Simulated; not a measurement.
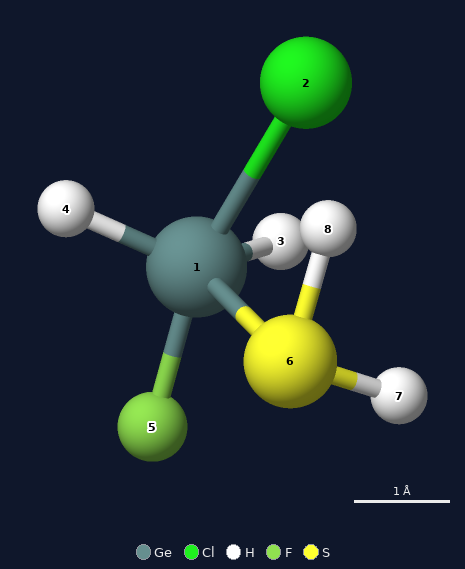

**Figure 1.** The starting structure (ball-and-stick view, seen at a tilt; atoms are numbered from 1 in the order of the input). Sticks mark near contacts. Bond lengths as drawn: Cl–Ge 2.51 Å, F–Ge 1.79 Å, Ge–H 1.54 Å, Ge–S 2.53 Å and H–S 1.36 to 1.45 Å.

**Molecular dynamics, with input and output: GeH$_{4}$SClF (part 1 of 3)**

System: GeH$_{4}$SClF.
Method: RKS PBE-D4/def2-SVP.

It belongs to a series of runs on one base structure; here: dynamics from the highest image of the converged band. Figures and captions count atoms from 1; the log counts them from 0 in places.

### What the program printed
```
Engine: dft, x86_64-unknown-linux-gnu
Functional definition: PBE
  parameter kappa = 0.804
  parameter beta = 0.06672455060314922
  exchange = pbe_x(kappa = kappa, mu = beta*pi^2/3)
  correlation = pbe_c(beta = beta)
1131 factors; their error is unknown
mean field evaluation 1: about -82618.5921 eV, gradient 4.3e1 eV
mean field evaluation 2: about -82591.9313 eV, gradient 1.3e2 eV
mean field evaluation 4: about -82621.4350 eV, gradient 7.8e0 eV
mean field evaluation 8: about -82621.5470 eV, gradient 2.4e-1 eV
mean field evaluation 16: about -82621.4741 eV, gradient 5.0e-5 eV
mean field -82621.47409434 eV, -3036.2831701204 hartree, gradient 5.0e-5 eV, S^2 0.000000; 0 other end points of the search recorded, 0 dependent functions left out
the calculation of the forces begins
reference -82621.47412481 eV, -3036.2831712402 hartree; 39, 39 occupied and 63, 63 virtual orbitals, 1131 factors
md step     0: t =     0.00 fs  T =   100.0 K  F+E_penalty+E_count = -82621.67670193 eV  E_kin = 0.077556 eV  conserved = -82621.59914593 eV  (26 SCF iters)
these checks for a lower state are left out or cut short: starts, cluster_reference, orbital_swaps, neighbouring_geometries, increment
1131 factors; their error is unknown
mean field -82621.47326968 eV, -3036.2831398146 hartree, gradient 4.6e-5 eV, S^2 0.000000; 0 other end points of the search recorded, 0 dependent functions left out
the calculation of the forces begins
reference -82621.47330016 eV, -3036.2831409350 hartree; 39, 39 occupied and 63, 63 virtual orbitals, 1131 factors
md step     1: t =     0.50 fs  T =    98.9 K  F+E_penalty+E_count = -82621.67586806 eV  E_kin = 0.076731 eV  conserved = -82621.59913754 eV  (26 SCF iters)
[... from here on the SCF iterations and repeated set-up lines of each step are left out, up to the last step ...]
md step     2: t =     1.00 fs  T =    95.9 K  F+E_penalty+E_count = -82621.67350050 eV  E_kin = 0.074382 eV  conserved = -82621.59911900 eV  (26 SCF iters)
md step     3: t =     1.50 fs  T =    91.3 K  F+E_penalty+E_count = -82621.66988601 eV  E_kin = 0.070793 eV  conserved = -82621.59909335 eV  (26 SCF iters)
md step     4: t =     2.00 fs  T =    85.6 K  F+E_penalty+E_count = -82621.66542499 eV  E_kin = 0.066360 eV  conserved = -82621.59906470 eV  (26 SCF iters)
md step     5: t =     2.50 fs  T =    79.3 K  F+E_penalty+E_count = -82621.66057075 eV  E_kin = 0.061534 eV  conserved = -82621.59903636 eV  (26 SCF iters)
md step     6: t =     3.00 fs  T =    73.2 K  F+E_penalty+E_count = -82621.65577074 eV  E_kin = 0.056759 eV  conserved = -82621.59901195 eV  (27 SCF iters)
md step     7: t =     3.50 fs  T =    67.6 K  F+E_penalty+E_count = -82621.65141246 eV  E_kin = 0.052418 eV  conserved = -82621.59899409 eV  (26 SCF iters)
md step     8: t =     4.00 fs  T =    62.9 K  F+E_penalty+E_count = -82621.64778292 eV  E_kin = 0.048799 eV  conserved = -82621.59898371 eV  (26 SCF iters)
md step     9: t =     4.50 fs  T =    59.4 K  F+E_penalty+E_count = -82621.64504659 eV  E_kin = 0.046065 eV  conserved = -82621.59898151 eV  (23 SCF iters)
md step    10: t =     5.00 fs  T =    57.1 K  F+E_penalty+E_count = -82621.64323847 eV  E_kin = 0.044252 eV  conserved = -82621.59898671 eV  (23 SCF iters)
md step    11: t =     5.50 fs  T =    55.8 K  F+E_penalty+E_count = -82621.64227578 eV  E_kin = 0.043278 eV  conserved = -82621.59899771 eV  (23 SCF iters)
md step    12: t =     6.00 fs  T =    55.4 K  F+E_penalty+E_count = -82621.64198339 eV  E_kin = 0.042971 eV  conserved = -82621.59901228 eV  (26 SCF iters)
md step    13: t =     6.50 fs  T =    55.6 K  F+E_penalty+E_count = -82621.64212904 eV  E_kin = 0.043101 eV  conserved = -82621.59902782 eV  (26 SCF iters)
md step    14: t =     7.00 fs  T =    56.0 K  F+E_penalty+E_count = -82621.64246377 eV  E_kin = 0.043421 eV  conserved = -82621.59904240 eV  (26 SCF iters)
md step    15: t =     7.50 fs  T =    56.4 K  F+E_penalty+E_count = -82621.64275827 eV  E_kin = 0.043705 eV  conserved = -82621.59905345 eV  (27 SCF iters)
md step    16: t =     8.00 fs  T =    56.4 K  F+E_penalty+E_count = -82621.64283581 eV  E_kin = 0.043775 eV  conserved = -82621.59906036 eV  (26 SCF iters)
md step    17: t =     8.50 fs  T =    56.1 K  F+E_penalty+E_count = -82621.64258926 eV  E_kin = 0.043527 eV  conserved = -82621.59906257 eV  (26 SCF iters)
md step    18: t =     9.00 fs  T =    55.3 K  F+E_penalty+E_count = -82621.64198749 eV  E_kin = 0.042927 eV  conserved = -82621.59906056 eV  (26 SCF iters)
md step    19: t =     9.50 fs  T =    54.2 K  F+E_penalty+E_count = -82621.64106768 eV  E_kin = 0.042012 eV  conserved = -82621.59905536 eV  (26 SCF iters)
md step    20: t =    10.00 fs  T =    52.7 K  F+E_penalty+E_count = -82621.63991853 eV  E_kin = 0.040870 eV  conserved = -82621.59904833 eV  (27 SCF iters)
md step    21: t =    10.50 fs  T =    51.1 K  F+E_penalty+E_count = -82621.63865863 eV  E_kin = 0.039618 eV  conserved = -82621.59904075 eV  (26 SCF iters)
md step    22: t =    11.00 fs  T =    49.5 K  F+E_penalty+E_count = -82621.63741554 eV  E_kin = 0.038382 eV  conserved = -82621.59903370 eV  (26 SCF iters)
md step    23: t =    11.50 fs  T =    48.1 K  F+E_penalty+E_count = -82621.63630891 eV  E_kin = 0.037281 eV  conserved = -82621.59902782 eV  (26 SCF iters)
md step    24: t =    12.00 fs  T =    47.0 K  F+E_penalty+E_count = -82621.63543982 eV  E_kin = 0.036417 eV  conserved = -82621.59902327 eV  (26 SCF iters)
md step    25: t =    12.50 fs  T =    46.2 K  F+E_penalty+E_count = -82621.63488635 eV  E_kin = 0.035866 eV  conserved = -82621.59902014 eV  (26 SCF iters)
md step    26: t =    13.00 fs  T =    46.0 K  F+E_penalty+E_count = -82621.63470225 eV  E_kin = 0.035684 eV  conserved = -82621.59901833 eV  (26 SCF iters)
md step    27: t =    13.50 fs  T =    46.3 K  F+E_penalty+E_count = -82621.63491722 eV  E_kin = 0.035899 eV  conserved = -82621.59901812 eV  (26 SCF iters)
md step    28: t =    14.00 fs  T =    47.1 K  F+E_penalty+E_count = -82621.63553503 eV  E_kin = 0.036515 eV  conserved = -82621.59901973 eV  (26 SCF iters)
md step    29: t =    14.50 fs  T =    48.4 K  F+E_penalty+E_count = -82621.63653020 eV  E_kin = 0.037507 eV  conserved = -82621.59902326 eV  (26 SCF iters)
md step    30: t =    15.00 fs  T =    50.0 K  F+E_penalty+E_count = -82621.63784438 eV  E_kin = 0.038815 eV  conserved = -82621.59902902 eV  (26 SCF iters)
md step    31: t =    15.50 fs  T =    52.0 K  F+E_penalty+E_count = -82621.63938386 eV  E_kin = 0.040347 eV  conserved = -82621.59903684 eV  (26 SCF iters)
md step    32: t =    16.00 fs  T =    54.1 K  F+E_penalty+E_count = -82621.64102224 eV  E_kin = 0.041976 eV  conserved = -82621.59904596 eV  (26 SCF iters)
md step    33: t =    16.50 fs  T =    56.2 K  F+E_penalty+E_count = -82621.64261063 eV  E_kin = 0.043555 eV  conserved = -82621.59905571 eV  (26 SCF iters)
md step    34: t =    17.00 fs  T =    57.9 K  F+E_penalty+E_count = -82621.64399246 eV  E_kin = 0.044928 eV  conserved = -82621.59906460 eV  (26 SCF iters)
md step    35: t =    17.50 fs  T =    59.3 K  F+E_penalty+E_count = -82621.64502450 eV  E_kin = 0.045953 eV  conserved = -82621.59907142 eV  (26 SCF iters)
md step    36: t =    18.00 fs  T =    60.0 K  F+E_penalty+E_count = -82621.64559731 eV  E_kin = 0.046522 eV  conserved = -82621.59907514 eV  (26 SCF iters)
md step    37: t =    18.50 fs  T =    60.1 K  F+E_penalty+E_count = -82621.64565207 eV  E_kin = 0.046577 eV  conserved = -82621.59907472 eV  (26 SCF iters)
md step    38: t =    19.00 fs  T =    59.5 K  F+E_penalty+E_count = -82621.64519240 eV  E_kin = 0.046122 eV  conserved = -82621.59907030 eV  (26 SCF iters)
md step    39: t =    19.50 fs  T =    58.3 K  F+E_penalty+E_count = -82621.64428505 eV  E_kin = 0.045223 eV  conserved = -82621.59906241 eV  (26 SCF iters)
md step    40: t =    20.00 fs  T =    56.7 K  F+E_penalty+E_count = -82621.64305193 eV  E_kin = 0.044000 eV  conserved = -82621.59905213 eV  (26 SCF iters)
md step    41: t =    20.50 fs  T =    54.9 K  F+E_penalty+E_count = -82621.64165290 eV  E_kin = 0.042612 eV  conserved = -82621.59904102 eV  (27 SCF iters)
md step    42: t =    21.00 fs  T =    53.2 K  F+E_penalty+E_count = -82621.64026151 eV  E_kin = 0.041231 eV  conserved = -82621.59903079 eV  (26 SCF iters)
md step    43: t =    21.50 fs  T =    51.6 K  F+E_penalty+E_count = -82621.63903793 eV  E_kin = 0.040015 eV  conserved = -82621.59902301 eV  (26 SCF iters)
md step    44: t =    22.00 fs  T =    50.4 K  F+E_penalty+E_count = -82621.63810392 eV  E_kin = 0.039085 eV  conserved = -82621.59901864 eV  (26 SCF iters)
md step    45: t =    22.50 fs  T =    49.7 K  F+E_penalty+E_count = -82621.63752626 eV  E_kin = 0.038508 eV  conserved = -82621.59901830 eV  (26 SCF iters)
md step    46: t =    23.00 fs  T =    49.4 K  F+E_penalty+E_count = -82621.63731103 eV  E_kin = 0.038290 eV  conserved = -82621.59902141 eV  (26 SCF iters)
md step    47: t =    23.50 fs  T =    49.5 K  F+E_penalty+E_count = -82621.63741266 eV  E_kin = 0.038386 eV  conserved = -82621.59902630 eV  (26 SCF iters)
md step    48: t =    24.00 fs  T =    49.9 K  F+E_penalty+E_count = -82621.63775588 eV  E_kin = 0.038724 eV  conserved = -82621.59903140 eV  (26 SCF iters)
md step    49: t =    24.50 fs  T =    50.6 K  F+E_penalty+E_count = -82621.63826241 eV  E_kin = 0.039227 eV  conserved = -82621.59903504 eV  (26 SCF iters)
md step    50: t =    25.00 fs  T =    51.4 K  F+E_penalty+E_count = -82621.63887685 eV  E_kin = 0.039841 eV  conserved = -82621.59903618 eV  (26 SCF iters)
md step    51: t =    25.50 fs  T =    52.3 K  F+E_penalty+E_count = -82621.63958236 eV  E_kin = 0.040547 eV  conserved = -82621.59903491 eV  (26 SCF iters)
md step    52: t =    26.00 fs  T =    53.3 K  F+E_penalty+E_count = -82621.64040037 eV  E_kin = 0.041368 eV  conserved = -82621.59903233 eV  (26 SCF iters)
md step    53: t =    26.50 fs  T =    54.6 K  F+E_penalty+E_count = -82621.64137388 eV  E_kin = 0.042344 eV  conserved = -82621.59903033 eV  (25 SCF iters)
md step    54: t =    27.00 fs  T =    56.1 K  F+E_penalty+E_count = -82621.64253845 eV  E_kin = 0.043507 eV  conserved = -82621.59903108 eV  (26 SCF iters)
md step    55: t =    27.50 fs  T =    57.8 K  F+E_penalty+E_count = -82621.64388979 eV  E_kin = 0.044854 eV  conserved = -82621.59903620 eV  (26 SCF iters)
md step    56: t =    28.00 fs  T =    59.7 K  F+E_penalty+E_count = -82621.64535916 eV  E_kin = 0.046313 eV  conserved = -82621.59904619 eV  (26 SCF iters)
md step    57: t =    28.50 fs  T =    61.6 K  F+E_penalty+E_count = -82621.64680626 eV  E_kin = 0.047746 eV  conserved = -82621.59905986 eV  (26 SCF iters)
md step    58: t =    29.00 fs  T =    63.1 K  F+E_penalty+E_count = -82621.64803580 eV  E_kin = 0.048961 eV  conserved = -82621.59907472 eV  (26 SCF iters)
md step    59: t =    29.50 fs  T =    64.1 K  F+E_penalty+E_count = -82621.64883574 eV  E_kin = 0.049748 eV  conserved = -82621.59908729 eV  (26 SCF iters)
md step    60: t =    30.00 fs  T =    64.4 K  F+E_penalty+E_count = -82621.64902989 eV  E_kin = 0.049936 eV  conserved = -82621.59909408 eV  (26 SCF iters)
md step    61: t =    30.50 fs  T =    63.7 K  F+E_penalty+E_count = -82621.64853046 eV  E_kin = 0.049438 eV  conserved = -82621.59909258 eV  (26 SCF iters)
md step    62: t =    31.00 fs  T =    62.3 K  F+E_penalty+E_count = -82621.64737516 eV  E_kin = 0.048293 eV  conserved = -82621.59908215 eV  (27 SCF iters)
md step    63: t =    31.50 fs  T =    60.2 K  F+E_penalty+E_count = -82621.64573577 eV  E_kin = 0.046671 eV  conserved = -82621.59906453 eV  (26 SCF iters)
md step    64: t =    32.00 fs  T =    57.8 K  F+E_penalty+E_count = -82621.64389199 eV  E_kin = 0.044849 eV  conserved = -82621.59904331 eV  (26 SCF iters)
md step    65: t =    32.50 fs  T =    55.6 K  F+E_penalty+E_count = -82621.64217598 eV  E_kin = 0.043153 eV  conserved = -82621.59902306 eV  (26 SCF iters)
md step    66: t =    33.00 fs  T =    54.0 K  F+E_penalty+E_count = -82621.64090183 eV  E_kin = 0.041894 eV  conserved = -82621.59900832 eV  (26 SCF iters)
md step    67: t =    33.50 fs  T =    53.2 K  F+E_penalty+E_count = -82621.64029864 eV  E_kin = 0.041297 eV  conserved = -82621.59900199 eV  (26 SCF iters)
md step    68: t =    34.00 fs  T =    53.5 K  F+E_penalty+E_count = -82621.64046598 eV  E_kin = 0.041461 eV  conserved = -82621.59900453 eV  (26 SCF iters)
md step    69: t =    34.50 fs  T =    54.6 K  F+E_penalty+E_count = -82621.64136259 eV  E_kin = 0.042348 eV  conserved = -82621.59901479 eV  (26 SCF iters)
md step    70: t =    35.00 fs  T =    56.5 K  F+E_penalty+E_count = -82621.64282498 eV  E_kin = 0.043795 eV  conserved = -82621.59903000 eV  (26 SCF iters)
md step    71: t =    35.50 fs  T =    58.7 K  F+E_penalty+E_count = -82621.64460936 eV  E_kin = 0.045562 eV  conserved = -82621.59904699 eV  (26 SCF iters)
md step    72: t =    36.00 fs  T =    61.1 K  F+E_penalty+E_count = -82621.64644186 eV  E_kin = 0.047379 eV  conserved = -82621.59906274 eV  (26 SCF iters)
md step    73: t =    36.50 fs  T =    63.2 K  F+E_penalty+E_count = -82621.64806623 eV  E_kin = 0.048991 eV  conserved = -82621.59907494 eV  (26 SCF iters)
md step    74: t =    37.00 fs  T =    64.7 K  F+E_penalty+E_count = -82621.64928103 eV  E_kin = 0.050199 eV  conserved = -82621.59908218 eV  (26 SCF iters)
md step    75: t =    37.50 fs  T =    65.6 K  F+E_penalty+E_count = -82621.64996348 eV  E_kin = 0.050880 eV  conserved = -82621.59908385 eV  (26 SCF iters)
md step    76: t =    38.00 fs  T =    65.8 K  F+E_penalty+E_count = -82621.65008057 eV  E_kin = 0.051001 eV  conserved = -82621.59907998 eV  (26 SCF iters)
md step    77: t =    38.50 fs  T =    65.3 K  F+E_penalty+E_count = -82621.64968918 eV  E_kin = 0.050618 eV  conserved = -82621.59907101 eV  (26 SCF iters)
md step    78: t =    39.00 fs  T =    64.3 K  F+E_penalty+E_count = -82621.64892801 eV  E_kin = 0.049870 eV  conserved = -82621.59905832 eV  (26 SCF iters)
md step    79: t =    39.50 fs  T =    63.1 K  F+E_penalty+E_count = -82621.64800019 eV  E_kin = 0.048957 eV  conserved = -82621.59904299 eV  (26 SCF iters)
md step    80: t =    40.00 fs  T =    62.1 K  F+E_penalty+E_count = -82621.64715178 eV  E_kin = 0.048125 eV  conserved = -82621.59902678 eV  (26 SCF iters)
md step    81: t =    40.50 fs  T =    61.4 K  F+E_penalty+E_count = -82621.64664302 eV  E_kin = 0.047631 eV  conserved = -82621.59901178 eV  (26 SCF iters)
md step    82: t =    41.00 fs  T =    61.5 K  F+E_penalty+E_count = -82621.64671477 eV  E_kin = 0.047715 eV  conserved = -82621.59900015 eV  (26 SCF iters)
md step    83: t =    41.50 fs  T =    62.6 K  F+E_penalty+E_count = -82621.64755234 eV  E_kin = 0.048558 eV  conserved = -82621.59899424 eV  (27 SCF iters)
md step    84: t =    42.00 fs  T =    64.8 K  F+E_penalty+E_count = -82621.64924859 eV  E_kin = 0.050253 eV  conserved = -82621.59899609 eV  (26 SCF iters)
md step    85: t =    42.50 fs  T =    68.0 K  F+E_penalty+E_count = -82621.65177291 eV  E_kin = 0.052766 eV  conserved = -82621.59900702 eV  (26 SCF iters)
md step    86: t =    43.00 fs  T =    72.1 K  F+E_penalty+E_count = -82621.65495247 eV  E_kin = 0.055925 eV  conserved = -82621.59902704 eV  (25 SCF iters)
md step    87: t =    43.50 fs  T =    76.6 K  F+E_penalty+E_count = -82621.65847433 eV  E_kin = 0.059420 eV  conserved = -82621.59905443 eV  (26 SCF iters)
md step    88: t =    44.00 fs  T =    81.0 K  F+E_penalty+E_count = -82621.66191490 eV  E_kin = 0.062829 eV  conserved = -82621.59908552 eV  (26 SCF iters)
md step    89: t =    44.50 fs  T =    84.7 K  F+E_penalty+E_count = -82621.66479920 eV  E_kin = 0.065684 eV  conserved = -82621.59911495 eV  (26 SCF iters)
md step    90: t =    45.00 fs  T =    87.1 K  F+E_penalty+E_count = -82621.66668532 eV  E_kin = 0.067549 eV  conserved = -82621.59913648 eV  (26 SCF iters)
md step    91: t =    45.50 fs  T =    87.8 K  F+E_penalty+E_count = -82621.66726044 eV  E_kin = 0.068116 eV  conserved = -82621.59914447 eV  (26 SCF iters)
md step    92: t =    46.00 fs  T =    86.8 K  F+E_penalty+E_count = -82621.66642637 eV  E_kin = 0.067291 eV  conserved = -82621.59913552 eV  (26 SCF iters)
md step    93: t =    46.50 fs  T =    84.1 K  F+E_penalty+E_count = -82621.66434858 eV  E_kin = 0.065239 eV  conserved = -82621.59911004 eV  (26 SCF iters)
md step    94: t =    47.00 fs  T =    80.4 K  F+E_penalty+E_count = -82621.66144585 eV  E_kin = 0.062373 eV  conserved = -82621.59907289 eV  (26 SCF iters)
md step    95: t =    47.50 fs  T =    76.4 K  F+E_penalty+E_count = -82621.65831152 eV  E_kin = 0.059279 eV  conserved = -82621.59903286 eV  (26 SCF iters)
md step    96: t =    48.00 fs  T =    73.0 K  F+E_penalty+E_count = -82621.65557787 eV  E_kin = 0.056578 eV  conserved = -82621.59900011 eV  (26 SCF iters)
md step    97: t =    48.50 fs  T =    70.6 K  F+E_penalty+E_count = -82621.65375924 eV  E_kin = 0.054776 eV  conserved = -82621.59898305 eV  (26 SCF iters)
md step    98: t =    49.00 fs  T =    69.8 K  F+E_penalty+E_count = -82621.65312188 eV  E_kin = 0.054136 eV  conserved = -82621.59898584 eV  (26 SCF iters)
md step    99: t =    49.50 fs  T =    70.4 K  F+E_penalty+E_count = -82621.65362318 eV  E_kin = 0.054617 eV  conserved = -82621.59900664 eV  (26 SCF iters)
md step   100: t =    50.00 fs  T =    72.1 K  F+E_penalty+E_count = -82621.65494070 eV  E_kin = 0.055903 eV  conserved = -82621.59903816 eV  (26 SCF iters)
md step   101: t =    50.50 fs  T =    74.2 K  F+E_penalty+E_count = -82621.65657985 eV  E_kin = 0.057509 eV  conserved = -82621.59907110 eV  (26 SCF iters)
md step   102: t =    51.00 fs  T =    76.0 K  F+E_penalty+E_count = -82621.65801890 eV  E_kin = 0.058922 eV  conserved = -82621.59909664 eV  (26 SCF iters)
md step   103: t =    51.50 fs  T =    77.0 K  F+E_penalty+E_count = -82621.65884628 eV  E_kin = 0.059737 eV  conserved = -82621.59910915 eV  (26 SCF iters)
md step   104: t =    52.00 fs  T =    77.0 K  F+E_penalty+E_count = -82621.65885132 eV  E_kin = 0.059744 eV  conserved = -82621.59910688 eV  (27 SCF iters)
md step   105: t =    52.50 fs  T =    76.0 K  F+E_penalty+E_count = -82621.65805321 eV  E_kin = 0.058961 eV  conserved = -82621.59909194 eV  (26 SCF iters)
md step   106: t =    53.00 fs  T =    74.3 K  F+E_penalty+E_count = -82621.65667171 eV  E_kin = 0.057603 eV  conserved = -82621.59906882 eV  (25 SCF iters)
md step   107: t =    53.50 fs  T =    72.2 K  F+E_penalty+E_count = -82621.65505937 eV  E_kin = 0.056016 eV  conserved = -82621.59904291 eV  (26 SCF iters)
md step   108: t =    54.00 fs  T =    70.4 K  F+E_penalty+E_count = -82621.65361763 eV  E_kin = 0.054599 eV  conserved = -82621.59901907 eV  (26 SCF iters)
md step   109: t =    54.50 fs  T =    69.3 K  F+E_penalty+E_count = -82621.65271814 eV  E_kin = 0.053717 eV  conserved = -82621.59900145 eV  (26 SCF iters)
md step   110: t =    55.00 fs  T =    69.2 K  F+E_penalty+E_count = -82621.65264020 eV  E_kin = 0.053648 eV  conserved = -82621.59899224 eV  (26 SCF iters)
md step   111: t =    55.50 fs  T =    70.3 K  F+E_penalty+E_count = -82621.65353292 eV  E_kin = 0.054541 eV  conserved = -82621.59899202 eV  (26 SCF iters)
md step   112: t =    56.00 fs  T =    72.7 K  F+E_penalty+E_count = -82621.65540148 eV  E_kin = 0.056401 eV  conserved = -82621.59900053 eV  (26 SCF iters)
```

The PBE-D4/def2-SVP dynamics run behind this (8 atoms in its input) took 5.6 min of wall time on 2 threads of AMD EPYC 7R43 (Zen 3), with a peak memory of 0.16 GiB. Launch command: `dft run input.yaml --threads 2 --pin off --max-ram 3072MiB --backend cpu --events-out ev --progress --plain --runs-dir out`. The host was shared, so the time is rough. The program was a development build.
